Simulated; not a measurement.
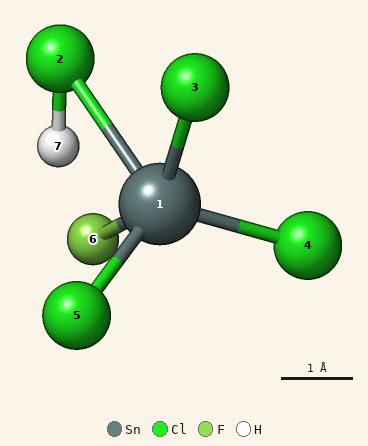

Fig. 1: The structure as given in the input (ball-and-stick view, seen at a tilt; atoms are numbered from 1 in the order of the input). Sticks mark near contacts.

**SnHCl₄F: molecular dynamics (part 1 of 4)**

The run: molecular dynamics of SnHCl₄F. Method and program: RKS PBE0-D4/def2-SVP.

It belongs to a series of runs on one base structure; here: dynamics from the highest image of the converged band. Figures and captions count atoms from 1; the log counts them from 0 in places.

Input file:
```yaml
crystal:
  periodic: [false, false, false]
  atoms:
    - { symbol: Sn, position_ang: [-0.372783, 2.0e-06, -0.160821] }
    - { symbol: Cl, position_ang: [0.042356, -3.5e-05, 2.58341] }
    - { symbol: Cl, position_ang: [1.956347, -5.1e-05, -0.258862] }
    - { symbol: Cl, position_ang: [-0.936546, 1.986804, -1.207439] }
    - { symbol: Cl, position_ang: [-0.936641, -1.986753, -1.207476] }
    - { symbol: F, position_ang: [-2.04819, 3.2e-05, 0.988802] }
    - { symbol: H, position_ang: [-1.276944, 1.0e-06, 2.166689] }
basis:
  gaussian: { orbitals: def2-SVP }
hamiltonian:
  xc: pbe0
  dispersion: d4
md:
  timestep: 0.5
  n_steps: 200
  ensemble: nve
  temperature: 300.0
  initial_velocities: maxwell_boltzmann
  seed: 2578
```

Run on 4 threads of Arm Neoverse V1, 24 GiB of memory available, shared host.

Launched with:
```bash
dft run input.yaml --threads 4 --pin off --max-ram 5120MiB --backend cpu --events-out ev --progress --plain --runs-dir out
```

Output:
```
Engine: dft, aarch64-unknown-linux-gnu
Functional definition: PBE0
  parameter a = 0.25
  parameter kappa = 0.804
  parameter beta = 0.06672455060314922
  exchange = (1 - a)*pbe_x(kappa = kappa, mu = beta*pi^2/3) + a*exact_x
  correlation = pbe_c(beta = beta)
1241 factors; integrals over basis functions are off by at most 3.0e-4 eV
mean field evaluation 1: about -58619.7226 eV, gradient 3.6e1 eV
mean field evaluation 2: about -58614.9670 eV, gradient 6.5e1 eV
mean field evaluation 4: about -58622.3756 eV, gradient 2.2e0 eV
mean field evaluation 8: about -58622.4480 eV, gradient 7.2e-2 eV
mean field evaluation 16: about -58622.4480 eV, gradient 3.9e-6 eV
mean field -58622.44801317 eV, -2154.3352287614 hartree, gradient 5.6e-6 eV, S^2 0.000000; 0 other end points of the search recorded, 0 dependent functions left out
the calculation of the forces begins
reference -58622.44803983 eV, -2154.3352297413 hartree; 50, 50 occupied and 67, 67 virtual orbitals, 1241 factors
md step     0: t =     0.00 fs  T =   300.0 K  F+E_penalty+E_count = -58622.71007538 eV  E_kin = 0.193890 eV  conserved = -58622.51618539 eV  (30 SCF iters)
these checks for a lower state are left out or cut short: starts, cluster_reference, orbital_swaps, neighbouring_geometries, increment
1241 factors; integrals over basis functions are off by at most 3.0e-4 eV
mean field -58622.44779520 eV, -2154.3352207514 hartree, gradient 1.5e-5 eV, S^2 0.000000; 0 other end points of the search recorded, 0 dependent functions left out
the calculation of the forces begins
reference -58622.44782187 eV, -2154.3352217315 hartree; 50, 50 occupied and 67, 67 virtual orbitals, 1241 factors
md step     1: t =     0.50 fs  T =   299.6 K  F+E_penalty+E_count = -58622.70981666 eV  E_kin = 0.193633 eV  conserved = -58622.51618316 eV  (25 SCF iters)
[... from here on the SCF iterations and repeated set-up lines of each step are left out, up to the last step ...]
md step     2: t =     1.00 fs  T =   298.5 K  F+E_penalty+E_count = -58622.70911064 eV  E_kin = 0.192932 eV  conserved = -58622.51617899 eV  (26 SCF iters)
md step     3: t =     1.50 fs  T =   296.8 K  F+E_penalty+E_count = -58622.70802028 eV  E_kin = 0.191847 eV  conserved = -58622.51617353 eV  (25 SCF iters)
md step     4: t =     2.00 fs  T =   294.7 K  F+E_penalty+E_count = -58622.70662989 eV  E_kin = 0.190462 eV  conserved = -58622.51616746 eV  (26 SCF iters)
md step     5: t =     2.50 fs  T =   292.2 K  F+E_penalty+E_count = -58622.70503413 eV  E_kin = 0.188873 eV  conserved = -58622.51616146 eV  (25 SCF iters)
md step     6: t =     3.00 fs  T =   289.6 K  F+E_penalty+E_count = -58622.70332727 eV  E_kin = 0.187171 eV  conserved = -58622.51615618 eV  (25 SCF iters)
md step     7: t =     3.50 fs  T =   286.9 K  F+E_penalty+E_count = -58622.70159342 eV  E_kin = 0.185441 eV  conserved = -58622.51615199 eV  (25 SCF iters)
md step     8: t =     4.00 fs  T =   284.3 K  F+E_penalty+E_count = -58622.69989913 eV  E_kin = 0.183750 eV  conserved = -58622.51614926 eV  (25 SCF iters)
md step     9: t =     4.50 fs  T =   281.8 K  F+E_penalty+E_count = -58622.69828764 eV  E_kin = 0.182140 eV  conserved = -58622.51614800 eV  (24 SCF iters)
md step    10: t =     5.00 fs  T =   279.5 K  F+E_penalty+E_count = -58622.69677666 eV  E_kin = 0.180628 eV  conserved = -58622.51614855 eV  (25 SCF iters)
md step    11: t =     5.50 fs  T =   277.3 K  F+E_penalty+E_count = -58622.69535709 eV  E_kin = 0.179206 eV  conserved = -58622.51615065 eV  (24 SCF iters)
md step    12: t =     6.00 fs  T =   275.2 K  F+E_penalty+E_count = -58622.69399564 eV  E_kin = 0.177842 eV  conserved = -58622.51615404 eV  (24 SCF iters)
md step    13: t =     6.50 fs  T =   273.1 K  F+E_penalty+E_count = -58622.69263890 eV  E_kin = 0.176481 eV  conserved = -58622.51615826 eV  (26 SCF iters)
md step    14: t =     7.00 fs  T =   270.9 K  F+E_penalty+E_count = -58622.69121990 eV  E_kin = 0.175057 eV  conserved = -58622.51616286 eV  (25 SCF iters)
md step    15: t =     7.50 fs  T =   268.4 K  F+E_penalty+E_count = -58622.68966585 eV  E_kin = 0.173499 eV  conserved = -58622.51616727 eV  (25 SCF iters)
md step    16: t =     8.00 fs  T =   265.7 K  F+E_penalty+E_count = -58622.68790719 eV  E_kin = 0.171736 eV  conserved = -58622.51617091 eV  (25 SCF iters)
md step    17: t =     8.50 fs  T =   262.6 K  F+E_penalty+E_count = -58622.68588687 eV  E_kin = 0.169714 eV  conserved = -58622.51617324 eV  (26 SCF iters)
md step    18: t =     9.00 fs  T =   259.0 K  F+E_penalty+E_count = -58622.68356899 eV  E_kin = 0.167395 eV  conserved = -58622.51617381 eV  (26 SCF iters)
md step    19: t =     9.50 fs  T =   254.9 K  F+E_penalty+E_count = -58622.68094611 eV  E_kin = 0.164773 eV  conserved = -58622.51617267 eV  (26 SCF iters)
md step    20: t =    10.00 fs  T =   250.5 K  F+E_penalty+E_count = -58622.67804204 eV  E_kin = 0.161873 eV  conserved = -58622.51616916 eV  (26 SCF iters)
md step    21: t =    10.50 fs  T =   245.6 K  F+E_penalty+E_count = -58622.67491394 eV  E_kin = 0.158750 eV  conserved = -58622.51616386 eV  (25 SCF iters)
md step    22: t =    11.00 fs  T =   240.6 K  F+E_penalty+E_count = -58622.67164682 eV  E_kin = 0.155490 eV  conserved = -58622.51615730 eV  (26 SCF iters)
md step    23: t =    11.50 fs  T =   235.5 K  F+E_penalty+E_count = -58622.66834513 eV  E_kin = 0.152195 eV  conserved = -58622.51615026 eV  (30 SCF iters)
md step    24: t =    12.00 fs  T =   230.5 K  F+E_penalty+E_count = -58622.66512060 eV  E_kin = 0.148977 eV  conserved = -58622.51614369 eV  (24 SCF iters)
md step    25: t =    12.50 fs  T =   225.8 K  F+E_penalty+E_count = -58622.66207787 eV  E_kin = 0.145939 eV  conserved = -58622.51613839 eV  (25 SCF iters)
md step    26: t =    13.00 fs  T =   221.5 K  F+E_penalty+E_count = -58622.65930108 eV  E_kin = 0.143166 eV  conserved = -58622.51613510 eV  (24 SCF iters)
md step    27: t =    13.50 fs  T =   217.7 K  F+E_penalty+E_count = -58622.65684257 eV  E_kin = 0.140709 eV  conserved = -58622.51613395 eV  (25 SCF iters)
md step    28: t =    14.00 fs  T =   214.4 K  F+E_penalty+E_count = -58622.65471791 eV  E_kin = 0.138583 eV  conserved = -58622.51613536 eV  (24 SCF iters)
md step    29: t =    14.50 fs  T =   211.6 K  F+E_penalty+E_count = -58622.65290463 eV  E_kin = 0.136766 eV  conserved = -58622.51613876 eV  (25 SCF iters)
md step    30: t =    15.00 fs  T =   209.2 K  F+E_penalty+E_count = -58622.65134886 eV  E_kin = 0.135205 eV  conserved = -58622.51614348 eV  (26 SCF iters)
md step    31: t =    15.50 fs  T =   207.1 K  F+E_penalty+E_count = -58622.64997546 eV  E_kin = 0.133827 eV  conserved = -58622.51614869 eV  (25 SCF iters)
md step    32: t =    16.00 fs  T =   205.1 K  F+E_penalty+E_count = -58622.64870074 eV  E_kin = 0.132547 eV  conserved = -58622.51615358 eV  (25 SCF iters)
md step    33: t =    16.50 fs  T =   203.1 K  F+E_penalty+E_count = -58622.64744524 eV  E_kin = 0.131288 eV  conserved = -58622.51615748 eV  (26 SCF iters)
md step    34: t =    17.00 fs  T =   201.1 K  F+E_penalty+E_count = -58622.64614462 eV  E_kin = 0.129985 eV  conserved = -58622.51615997 eV  (25 SCF iters)
md step    35: t =    17.50 fs  T =   199.0 K  F+E_penalty+E_count = -58622.64475695 eV  E_kin = 0.128596 eV  conserved = -58622.51616074 eV  (26 SCF iters)
md step    36: t =    18.00 fs  T =   196.7 K  F+E_penalty+E_count = -58622.64326654 eV  E_kin = 0.127107 eV  conserved = -58622.51615988 eV  (25 SCF iters)
md step    37: t =    18.50 fs  T =   194.2 K  F+E_penalty+E_count = -58622.64168369 eV  E_kin = 0.125526 eV  conserved = -58622.51615759 eV  (25 SCF iters)
md step    38: t =    19.00 fs  T =   191.7 K  F+E_penalty+E_count = -58622.64004144 eV  E_kin = 0.123887 eV  conserved = -58622.51615424 eV  (25 SCF iters)
md step    39: t =    19.50 fs  T =   189.1 K  F+E_penalty+E_count = -58622.63839027 eV  E_kin = 0.122240 eV  conserved = -58622.51615024 eV  (25 SCF iters)
md step    40: t =    20.00 fs  T =   186.7 K  F+E_penalty+E_count = -58622.63679157 eV  E_kin = 0.120646 eV  conserved = -58622.51614603 eV  (25 SCF iters)
md step    41: t =    20.50 fs  T =   184.4 K  F+E_penalty+E_count = -58622.63531075 eV  E_kin = 0.119169 eV  conserved = -58622.51614200 eV  (26 SCF iters)
md step    42: t =    21.00 fs  T =   182.4 K  F+E_penalty+E_count = -58622.63401081 eV  E_kin = 0.117872 eV  conserved = -58622.51613852 eV  (25 SCF iters)
md step    43: t =    21.50 fs  T =   180.7 K  F+E_penalty+E_count = -58622.63294677 eV  E_kin = 0.116811 eV  conserved = -58622.51613604 eV  (26 SCF iters)
md step    44: t =    22.00 fs  T =   179.5 K  F+E_penalty+E_count = -58622.63216040 eV  E_kin = 0.116026 eV  conserved = -58622.51613439 eV  (24 SCF iters)
md step    45: t =    22.50 fs  T =   178.8 K  F+E_penalty+E_count = -58622.63167807 eV  E_kin = 0.115544 eV  conserved = -58622.51613387 eV  (25 SCF iters)
md step    46: t =    23.00 fs  T =   178.5 K  F+E_penalty+E_count = -58622.63150817 eV  E_kin = 0.115374 eV  conserved = -58622.51613450 eV  (25 SCF iters)
md step    47: t =    23.50 fs  T =   178.7 K  F+E_penalty+E_count = -58622.63164079 eV  E_kin = 0.115505 eV  conserved = -58622.51613622 eV  (30 SCF iters)
md step    48: t =    24.00 fs  T =   179.3 K  F+E_penalty+E_count = -58622.63204856 eV  E_kin = 0.115910 eV  conserved = -58622.51613890 eV  (25 SCF iters)
md step    49: t =    24.50 fs  T =   180.3 K  F+E_penalty+E_count = -58622.63268903 eV  E_kin = 0.116546 eV  conserved = -58622.51614255 eV  (24 SCF iters)
md step    50: t =    25.00 fs  T =   181.6 K  F+E_penalty+E_count = -58622.63350670 eV  E_kin = 0.117361 eV  conserved = -58622.51614619 eV  (24 SCF iters)
md step    51: t =    25.50 fs  T =   183.0 K  F+E_penalty+E_count = -58622.63443969 eV  E_kin = 0.118289 eV  conserved = -58622.51615028 eV  (25 SCF iters)
md step    52: t =    26.00 fs  T =   184.5 K  F+E_penalty+E_count = -58622.63542211 eV  E_kin = 0.119268 eV  conserved = -58622.51615428 eV  (24 SCF iters)
md step    53: t =    26.50 fs  T =   186.0 K  F+E_penalty+E_count = -58622.63639056 eV  E_kin = 0.120233 eV  conserved = -58622.51615782 eV  (25 SCF iters)
md step    54: t =    27.00 fs  T =   187.4 K  F+E_penalty+E_count = -58622.63728922 eV  E_kin = 0.121129 eV  conserved = -58622.51616058 eV  (24 SCF iters)
md step    55: t =    27.50 fs  T =   188.6 K  F+E_penalty+E_count = -58622.63807474 eV  E_kin = 0.121912 eV  conserved = -58622.51616231 eV  (25 SCF iters)
md step    56: t =    28.00 fs  T =   189.6 K  F+E_penalty+E_count = -58622.63872022 eV  E_kin = 0.122557 eV  conserved = -58622.51616285 eV  (26 SCF iters)
md step    57: t =    28.50 fs  T =   190.4 K  F+E_penalty+E_count = -58622.63921767 eV  E_kin = 0.123056 eV  conserved = -58622.51616215 eV  (25 SCF iters)
md step    58: t =    29.00 fs  T =   191.0 K  F+E_penalty+E_count = -58622.63957881 eV  E_kin = 0.123419 eV  conserved = -58622.51616029 eV  (24 SCF iters)
md step    59: t =    29.50 fs  T =   191.4 K  F+E_penalty+E_count = -58622.63983365 eV  E_kin = 0.123676 eV  conserved = -58622.51615749 eV  (25 SCF iters)
md step    60: t =    30.00 fs  T =   191.7 K  F+E_penalty+E_count = -58622.64002692 eV  E_kin = 0.123873 eV  conserved = -58622.51615410 eV  (25 SCF iters)
md step    61: t =    30.50 fs  T =   192.0 K  F+E_penalty+E_count = -58622.64021258 eV  E_kin = 0.124062 eV  conserved = -58622.51615052 eV  (25 SCF iters)
md step    62: t =    31.00 fs  T =   192.3 K  F+E_penalty+E_count = -58622.64044709 eV  E_kin = 0.124300 eV  conserved = -58622.51614729 eV  (25 SCF iters)
md step    63: t =    31.50 fs  T =   192.8 K  F+E_penalty+E_count = -58622.64078184 eV  E_kin = 0.124637 eV  conserved = -58622.51614481 eV  (25 SCF iters)
md step    64: t =    32.00 fs  T =   193.6 K  F+E_penalty+E_count = -58622.64125639 eV  E_kin = 0.125113 eV  conserved = -58622.51614341 eV  (24 SCF iters)
md step    65: t =    32.50 fs  T =   194.6 K  F+E_penalty+E_count = -58622.64189307 eV  E_kin = 0.125750 eV  conserved = -58622.51614330 eV  (26 SCF iters)
md step    66: t =    33.00 fs  T =   195.8 K  F+E_penalty+E_count = -58622.64269401 eV  E_kin = 0.126549 eV  conserved = -58622.51614465 eV  (25 SCF iters)
md step    67: t =    33.50 fs  T =   197.3 K  F+E_penalty+E_count = -58622.64364029 eV  E_kin = 0.127493 eV  conserved = -58622.51614708 eV  (25 SCF iters)
md step    68: t =    34.00 fs  T =   198.9 K  F+E_penalty+E_count = -58622.64469487 eV  E_kin = 0.128545 eV  conserved = -58622.51615025 eV  (26 SCF iters)
md step    69: t =    34.50 fs  T =   200.6 K  F+E_penalty+E_count = -58622.64580732 eV  E_kin = 0.129653 eV  conserved = -58622.51615386 eV  (25 SCF iters)
md step    70: t =    35.00 fs  T =   202.3 K  F+E_penalty+E_count = -58622.64691976 eV  E_kin = 0.130762 eV  conserved = -58622.51615742 eV  (26 SCF iters)
md step    71: t =    35.50 fs  T =   204.0 K  F+E_penalty+E_count = -58622.64797392 eV  E_kin = 0.131813 eV  conserved = -58622.51616058 eV  (25 SCF iters)
md step    72: t =    36.00 fs  T =   205.4 K  F+E_penalty+E_count = -58622.64891753 eV  E_kin = 0.132755 eV  conserved = -58622.51616301 eV  (30 SCF iters)
md step    73: t =    36.50 fs  T =   206.6 K  F+E_penalty+E_count = -58622.64970971 eV  E_kin = 0.133545 eV  conserved = -58622.51616444 eV  (27 SCF iters)
md step    74: t =    37.00 fs  T =   207.6 K  F+E_penalty+E_count = -58622.65032484 eV  E_kin = 0.134160 eV  conserved = -58622.51616478 eV  (27 SCF iters)
md step    75: t =    37.50 fs  T =   208.2 K  F+E_penalty+E_count = -58622.65075444 eV  E_kin = 0.134590 eV  conserved = -58622.51616400 eV  (25 SCF iters)
md step    76: t =    38.00 fs  T =   208.6 K  F+E_penalty+E_count = -58622.65100688 eV  E_kin = 0.134845 eV  conserved = -58622.51616166 eV  (25 SCF iters)
md step    77: t =    38.50 fs  T =   208.8 K  F+E_penalty+E_count = -58622.65110816 eV  E_kin = 0.134949 eV  conserved = -58622.51615904 eV  (25 SCF iters)
md step    78: t =    39.00 fs  T =   208.8 K  F+E_penalty+E_count = -58622.65109597 eV  E_kin = 0.134940 eV  conserved = -58622.51615582 eV  (25 SCF iters)
md step    79: t =    39.50 fs  T =   208.7 K  F+E_penalty+E_count = -58622.65101853 eV  E_kin = 0.134866 eV  conserved = -58622.51615227 eV  (26 SCF iters)
md step    80: t =    40.00 fs  T =   208.5 K  F+E_penalty+E_count = -58622.65093011 eV  E_kin = 0.134781 eV  conserved = -58622.51614866 eV  (26 SCF iters)
md step    81: t =    40.50 fs  T =   208.5 K  F+E_penalty+E_count = -58622.65088678 eV  E_kin = 0.134742 eV  conserved = -58622.51614498 eV  (25 SCF iters)
md step    82: t =    41.00 fs  T =   208.6 K  F+E_penalty+E_count = -58622.65094320 eV  E_kin = 0.134802 eV  conserved = -58622.51614163 eV  (25 SCF iters)
md step    83: t =    41.50 fs  T =   208.9 K  F+E_penalty+E_count = -58622.65114895 eV  E_kin = 0.135010 eV  conserved = -58622.51613907 eV  (25 SCF iters)
md step    84: t =    42.00 fs  T =   209.5 K  F+E_penalty+E_count = -58622.65154500 eV  E_kin = 0.135408 eV  conserved = -58622.51613723 eV  (25 SCF iters)
md step    85: t =    42.50 fs  T =   210.5 K  F+E_penalty+E_count = -58622.65216219 eV  E_kin = 0.136026 eV  conserved = -58622.51613622 eV  (25 SCF iters)
md step    86: t =    43.00 fs  T =   211.8 K  F+E_penalty+E_count = -58622.65301935 eV  E_kin = 0.136883 eV  conserved = -58622.51613604 eV  (26 SCF iters)
md step    87: t =    43.50 fs  T =   213.5 K  F+E_penalty+E_count = -58622.65412254 eV  E_kin = 0.137986 eV  conserved = -58622.51613673 eV  (25 SCF iters)
md step    88: t =    44.00 fs  T =   215.6 K  F+E_penalty+E_count = -58622.65546479 eV  E_kin = 0.139326 eV  conserved = -58622.51613852 eV  (25 SCF iters)
md step    89: t =    44.50 fs  T =   218.0 K  F+E_penalty+E_count = -58622.65702569 eV  E_kin = 0.140884 eV  conserved = -58622.51614134 eV  (33 SCF iters)
md step    90: t =    45.00 fs  T =   220.7 K  F+E_penalty+E_count = -58622.65877197 eV  E_kin = 0.142627 eV  conserved = -58622.51614495 eV  (32 SCF iters)
md step    91: t =    45.50 fs  T =   223.6 K  F+E_penalty+E_count = -58622.66065888 eV  E_kin = 0.144509 eV  conserved = -58622.51614959 eV  (32 SCF iters)
md step    92: t =    46.00 fs  T =   226.6 K  F+E_penalty+E_count = -58622.66263028 eV  E_kin = 0.146475 eV  conserved = -58622.51615510 eV  (33 SCF iters)
md step    93: t =    46.50 fs  T =   229.7 K  F+E_penalty+E_count = -58622.66461995 eV  E_kin = 0.148459 eV  conserved = -58622.51616090 eV  (32 SCF iters)
md step    94: t =    47.00 fs  T =   232.7 K  F+E_penalty+E_count = -58622.66655578 eV  E_kin = 0.150388 eV  conserved = -58622.51616779 eV  (28 SCF iters)
md step    95: t =    47.50 fs  T =   235.5 K  F+E_penalty+E_count = -58622.66836052 eV  E_kin = 0.152186 eV  conserved = -58622.51617493 eV  (33 SCF iters)
md step    96: t =    48.00 fs  T =   237.9 K  F+E_penalty+E_count = -58622.66995918 eV  E_kin = 0.153777 eV  conserved = -58622.51618181 eV  (32 SCF iters)
md step    97: t =    48.50 fs  T =   240.0 K  F+E_penalty+E_count = -58622.67128756 eV  E_kin = 0.155100 eV  conserved = -58622.51618750 eV  (32 SCF iters)
md step    98: t =    49.00 fs  T =   241.6 K  F+E_penalty+E_count = -58622.67230536 eV  E_kin = 0.156114 eV  conserved = -58622.51619089 eV  (32 SCF iters)
md step    99: t =    49.50 fs  T =   242.6 K  F+E_penalty+E_count = -58622.67301319 eV  E_kin = 0.156823 eV  conserved = -58622.51619058 eV  (32 SCF iters)
md step   100: t =    50.00 fs  T =   243.4 K  F+E_penalty+E_count = -58622.67347252 eV  E_kin = 0.157287 eV  conserved = -58622.51618516 eV  (32 SCF iters)
md step   101: t =    50.50 fs  T =   243.9 K  F+E_penalty+E_count = -58622.67382466 eV  E_kin = 0.157651 eV  conserved = -58622.51617378 eV  (33 SCF iters)
md step   102: t =    51.00 fs  T =   244.7 K  F+E_penalty+E_count = -58622.67430170 eV  E_kin = 0.158145 eV  conserved = -58622.51615641 eV  (33 SCF iters)
md step   103: t =    51.50 fs  T =   246.2 K  F+E_penalty+E_count = -58622.67522142 eV  E_kin = 0.159087 eV  conserved = -58622.51613466 eV  (32 SCF iters)
md step   104: t =    52.00 fs  T =   248.9 K  F+E_penalty+E_count = -58622.67695763 eV  E_kin = 0.160845 eV  conserved = -58622.51611220 eV  (26 SCF iters)
md step   105: t =    52.50 fs  T =   253.4 K  F+E_penalty+E_count = -58622.67988246 eV  E_kin = 0.163788 eV  conserved = -58622.51609408 eV  (25 SCF iters)
md step   106: t =    53.00 fs  T =   260.3 K  F+E_penalty+E_count = -58622.68428858 eV  E_kin = 0.168203 eV  conserved = -58622.51608557 eV  (24 SCF iters)
md step   107: t =    53.50 fs  T =   269.6 K  F+E_penalty+E_count = -58622.69030959 eV  E_kin = 0.174219 eV  conserved = -58622.51609026 eV  (24 SCF iters)
md step   108: t =    54.00 fs  T =   281.2 K  F+E_penalty+E_count = -58622.69786545 eV  E_kin = 0.181756 eV  conserved = -58622.51610923 eV  (25 SCF iters)
md step   109: t =    54.50 fs  T =   294.8 K  F+E_penalty+E_count = -58622.70665289 eV  E_kin = 0.190513 eV  conserved = -58622.51613948 eV  (25 SCF iters)
md step   110: t =    55.00 fs  T =   309.5 K  F+E_penalty+E_count = -58622.71619211 eV  E_kin = 0.200017 eV  conserved = -58622.51617515 eV  (24 SCF iters)
```

Cost: the PBE0-D4/def2-SVP dynamics run behind this (7 atoms in its input) took 8.6 min of wall time on 4 threads of Arm Neoverse V1. The machine was shared, so the time is rough. The program was a development build.
